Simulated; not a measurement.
# CH6N2OSi: molecular dynamics, part 2 of 2

The plan is to follow the molecule's vibrations and see whether its bonds hold. The start is relaxed first. Runs: 150 steps of 0.5 fs under a Langevin thermostat, set from 300 K to 75 K by a schedule; 150 steps of 0.5 fs at constant energy, with velocities drawn for 2000 K. SMILES of the start: NC(=O)N[SiH3].

UKS PBE0-D4/STO-3G. Earlier steps stand in the parts before.

### Step 8. More of the same log: dynamics from the last frame of an earlier run

Output, continued (excerpt; [...] marks lines left out):

```text
md step    75: t =    37.50 fs  T =  1132.5 K  F+E_penalty+E_count = -13857.04656489 eV  E_kin = 1.317535 eV  conserved = -13855.72902994 eV  (30 SCF iters, 3 dispersion substeps)
[...]
md step    94: t =    47.00 fs  T =  1218.2 K  F+E_penalty+E_count = -13857.14254124 eV  E_kin = 1.417137 eV  conserved = -13855.72540441 eV  (30 SCF iters, 3 dispersion substeps)
[...]
md step   113: t =    56.50 fs  T =   921.5 K  F+E_penalty+E_count = -13856.79825531 eV  E_kin = 1.072040 eV  conserved = -13855.72621574 eV  (32 SCF iters, 3 dispersion substeps)
[...]
md step   132: t =    66.00 fs  T =  1168.3 K  F+E_penalty+E_count = -13857.08981079 eV  E_kin = 1.359171 eV  conserved = -13855.73063934 eV  (30 SCF iters, 3 dispersion substeps)
[...]
Atom 1 at    -0.313959     0.972470     0.206385 Å, force     1.049107    -0.398677     1.775727 eV/Å
Atom 2 at     0.412548     1.404101     1.155839 Å, force    -1.390875     0.367369    -1.508112 eV/Å
Atom 3 at    -0.439962    -0.455425     0.030854 Å, force     2.955788     0.264975     1.598928 eV/Å
Atom 4 at     1.134394    -1.380963     0.407803 Å, force    -1.385165     2.845714    -1.411433 eV/Å
Atom 5 at    -1.864637     2.176909    -0.960833 Å, force     1.753204    -0.246400     1.554049 eV/Å
Atom 6 at    -1.101614     0.955214    -1.669318 Å, force     0.639203     0.295977     0.238139 eV/Å
Atom 7 at    -1.081354    -0.604561    -0.717288 Å, force    -1.166859    -1.389190    -2.052810 eV/Å
Atom 8 at     0.903660    -1.751827     1.718649 Å, force     0.157275    -0.937453     1.721554 eV/Å
Atom 9 at     2.210982    -0.400920     0.302084 Å, force    -0.322652    -0.244596     0.193458 eV/Å
Atom 10 at     1.505219    -2.426469    -0.477569 Å, force    -0.400189    -0.741945    -0.426817 eV/Å
Dipole moment:    -0.310980    -0.546959    -0.457349 e Å
```

Wall time 8.6 min (1 thread of Arm Neoverse V1, shared host); peak memory 0.21 GiB.

### Step 9. The trajectory

One step in 8; energies are changes from step 0:

| time (fs) | T (K) | potential energy change (meV/atom) | total energy change (meV/atom) |
| --- | --- | --- | --- |
| 0.0 | 2000 | 0.0 | 0.00 |
| 4.0 | 1350 | 69.3 | 0.50 |
| 8.0 | 1008 | 105.7 | 0.79 |
| 12.0 | 965 | 110.2 | 0.68 |
| 16.0 | 1320 | 72.5 | 0.62 |
| 20.0 | 1350 | 69.7 | 0.89 |
| 24.0 | 1224 | 82.7 | 0.55 |
| 28.0 | 1340 | 69.9 | 0.13 |
| 32.0 | 1143 | 91.2 | 0.53 |
| 36.0 | 1189 | 86.2 | 0.40 |
| 40.0 | 960 | 110.5 | 0.51 |
| 44.0 | 973 | 109.5 | 0.87 |
| 48.0 | 1241 | 80.9 | 0.63 |
| 52.0 | 1095 | 96.3 | 0.68 |
| 56.0 | 931 | 113.8 | 0.79 |
| 60.0 | 783 | 129.6 | 0.89 |
| 64.0 | 1035 | 102.9 | 0.79 |
| 68.0 | 938 | 113.1 | 0.81 |
| 72.0 | 856 | 121.5 | 0.54 |
| 75.0 | 1019 | 103.9 | 0.20 |

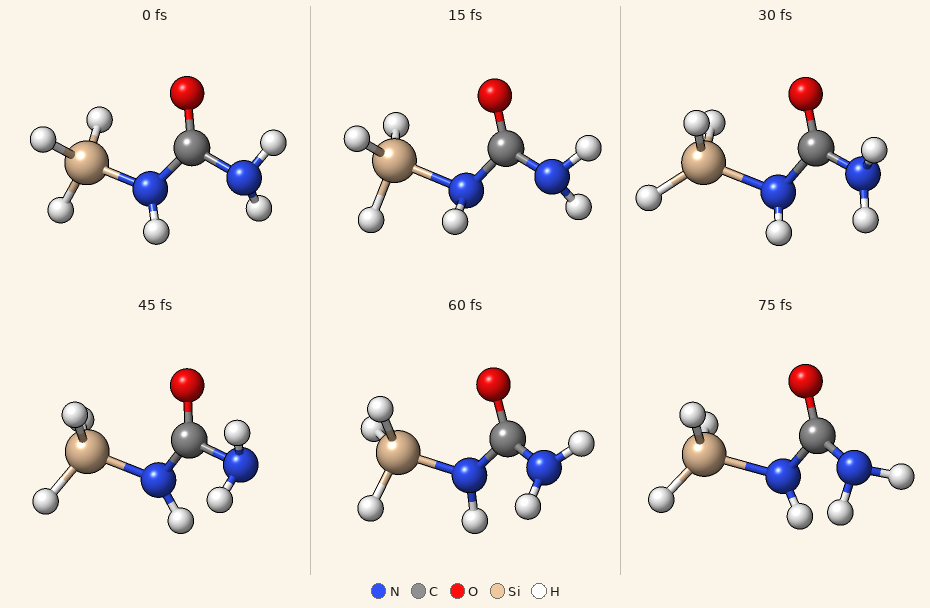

The system at six times, viewed from a chosen angle. Sticks join atoms within a bonding distance in each frame.

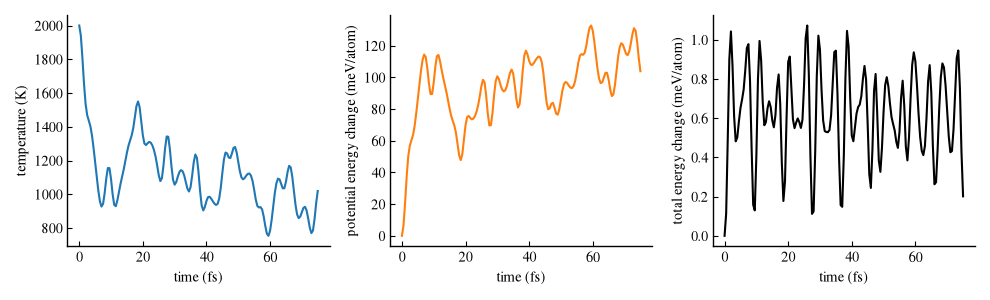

Time series of the run, each on its own scale.

### Step 10. Frames from the trajectory

Extended XYZ, with forces in eV/Å:

```xyz
11
time_fs=9.5 T=1155 dE=0.9847
N    -1.078    1.740   -0.850   -1.297   -0.883    1.532
C    -0.293    0.912    0.132    1.705    2.276   -0.820
O     0.423    1.426    1.012   -0.213    0.045    1.026
N    -0.201   -0.417   -0.261    1.177   -1.270    2.592
Si    1.094   -1.405    0.558    0.149    0.249   -0.025
H    -1.308    2.550   -0.218    0.312    0.986   -0.217
H    -1.997    1.226   -0.694   -0.336   -0.017   -1.141
H    -0.074   -0.486   -1.258   -0.402   -0.216   -2.034
H     0.998   -1.559    2.054   -0.274    0.171   -1.584
H     2.541   -1.212    0.198   -1.318    0.407    0.295
H     0.635   -2.450   -0.282    0.496   -1.748    0.377
11
time_fs=19.0 T=1515 dE=0.5672
N    -1.068    1.777   -0.840    1.102   -0.941    0.625
C    -0.324    0.959    0.142    0.468   -0.361   -0.797
O     0.435    1.402    1.025   -0.368    0.759    0.439
N    -0.292   -0.502   -0.177   -0.141    0.952    2.411
Si    1.128   -1.403    0.528   -1.442   -2.013    0.650
H    -1.092    2.799   -0.661    0.030   -0.058    0.458
H    -1.974    1.439   -1.206   -0.193   -0.401    0.156
H    -0.123   -0.471   -1.159   -0.095   -0.470   -3.192
H     0.905   -1.720    2.002    0.408    0.738   -1.724
H     2.408   -0.816    0.207    0.053    0.177    0.213
H     1.046   -2.744   -0.190    0.177    1.618    0.759
11
time_fs=28.0 T=1340 dE=0.7686
N    -1.065    1.787   -0.795    0.664    0.617    1.233
C    -0.303    0.988    0.113    1.671   -2.786    0.493
O     0.425    1.412    1.057   -1.218    0.049   -1.233
N    -0.365   -0.551   -0.128    0.619    1.707    1.441
Si    1.136   -1.408    0.487   -1.341    0.147   -0.010
H    -0.695    2.747   -0.934   -0.208   -0.115    0.120
H    -1.580    1.424   -1.592   -0.272   -0.750   -0.705
H    -0.540   -0.733   -1.113   -0.461   -0.127   -1.694
H     0.896   -1.573    1.856   -0.176   -0.161    1.268
H     2.151   -0.451    0.383    1.368    0.555   -0.326
H     1.563   -2.756    0.061   -0.647    0.864   -0.587
11
time_fs=37.5 T=1133 dE=1.0136
N    -1.059    1.785   -0.754    1.334   -0.117   -1.106
C    -0.201    0.871    0.088   -1.882    1.753    1.076
O     0.373    1.426    1.051    0.958   -1.072    0.022
N    -0.420   -0.537   -0.101    4.333    0.391    2.830
Si    1.127   -1.375    0.471   -0.658    3.449   -0.995
H    -0.396    2.618   -0.991   -0.874   -0.769    0.833
H    -0.966    1.265   -1.655   -0.793   -0.110   -1.231
H    -1.000   -0.845   -0.839   -1.572   -0.649   -2.448
H     0.914   -1.503    1.825   -0.236   -1.000    1.969
H     2.126   -0.287    0.424   -0.384   -0.794   -0.313
H     1.670   -2.484   -0.202   -0.225   -1.081   -0.636
11
time_fs=47.0 T=1218 dE=0.9177
N    -1.014    1.714   -0.809    1.478    1.012    1.443
C    -0.216    0.844    0.115   -2.450    0.484   -0.510
O     0.368    1.397    1.051    1.427    0.161    1.028
N    -0.367   -0.544   -0.059    4.268    2.664    2.768
Si    1.093   -1.302    0.466    1.313   -0.866    0.582
H    -0.344    2.555   -0.673   -1.504   -0.201   -0.793
H    -0.830    1.392   -1.777    0.208   -0.327   -1.013
H    -1.152   -0.768   -0.550   -3.860   -2.044   -2.854
H     0.986   -1.930    1.838    0.265    0.795   -1.311
H     2.232   -0.323    0.255   -1.321   -1.022    0.635
H     1.301   -2.310   -0.529    0.176   -0.657    0.025
11
time_fs=56.0 T=931 dE=1.2519
N    -0.926    1.650   -0.878   -1.658    3.037    2.457
C    -0.343    0.890    0.158    2.525    0.734    1.012
O     0.415    1.360    1.077   -1.554   -0.050   -0.955
N    -0.329   -0.499   -0.018    1.946    2.784    2.001
Si    1.078   -1.278    0.450    1.586   -4.407    0.342
H    -0.910    2.690   -0.677    0.079   -1.104   -0.058
H    -0.825    1.511   -1.858    0.445   -1.289   -2.134
H    -1.011   -1.045   -0.399   -4.139   -2.122   -2.466
H     1.194   -2.183    1.665   -0.447    1.509   -0.783
H     2.206   -0.414    0.364    0.379    0.260   -0.109
H     0.993   -2.324   -0.616    0.838    0.647    0.693
11
time_fs=65.5 T=1131 dE=1.0165
N    -0.892    1.679   -0.928   -0.813    1.501    2.153
C    -0.362    0.968    0.215    0.358   -1.649   -1.963
O     0.419    1.339    1.092    0.466    2.056    1.778
N    -0.381   -0.458    0.017    2.929    1.073    1.718
Si    1.110   -1.327    0.429   -2.127   -1.240   -1.320
H    -1.536    2.528   -0.850    1.186   -1.458   -0.369
H    -0.782    1.151   -1.786   -0.694   -0.178   -1.105
H    -1.095   -0.876   -0.499   -2.643   -1.419   -2.093
H     1.132   -1.920    1.706   -0.309   -0.604    0.893
H     2.196   -0.495    0.417    1.689    1.563   -0.322
H     1.250   -2.353   -0.620   -0.042    0.355    0.630
11
time_fs=75.0 T=1019 dE=1.1431
N    -0.874    1.712   -0.954   -1.889    0.184   -1.683
C    -0.314    0.973    0.206    1.049   -0.399    1.776
O     0.412    1.404    1.156   -1.391    0.367   -1.508
N    -0.440   -0.455    0.031    2.956    0.265    1.599
Si    1.134   -1.381    0.408   -1.385    2.846   -1.411
H    -1.865    2.177   -0.961    1.753   -0.246    1.554
H    -1.102    0.955   -1.669    0.639    0.296    0.238
H    -1.081   -0.605   -0.717   -1.167   -1.389   -2.053
H     0.904   -1.752    1.719    0.157   -0.938    1.722
H     2.211   -0.401    0.302   -0.323   -0.245    0.194
H     1.505   -2.426   -0.478   -0.400   -0.742   -0.427
```

On run 2: The temperature starts at 2000 K and averages 1010 K in the second half, where it ranges from 754 to 1280 K. The total energy strays from its start by at most 1.07 meV/atom, 0.9 % of the mean kinetic energy, so a step of 0.5 fs is short enough over this time. No bond forms or breaks.

### Step 11. Outcome

The summary covers parts 1 to 2.

| quantity | value |
| --- | --- |
| relaxation of the start | 8 moves, 1.276 eV lower |
| run 1: length | 150 steps of 0.5 fs |
| run 1: temperature, first and last step | 273 and 79 K |
| run 1: temperature, second half | mean 152 K, from 74 to 226 K |
| run 1: potential energy, second half | +19 meV/atom from this run's first step |
| run 1: bonds formed or broken | 0 |
| run 2: length | 150 steps of 0.5 fs |
| run 2: temperature, first and last step | 2000 and 1019 K |
| run 2: temperature, second half | mean 1010 K, from 754 to 1280 K |
| run 2: potential energy, second half | +105 meV/atom from this run's first step |
| run 2: largest change of the total energy | 1.07 meV/atom |
| run 2: bonds formed or broken | 0 |

Mean temperatures of the second halves: 152 K, 1010 K. No bond formed or broke in any run. Averages from a run of 75 fs with 11 atoms are rough. The nuclei move classically, without zero-point motion, which matters most for hydrogen. In so small a basis the energies are only a sketch.
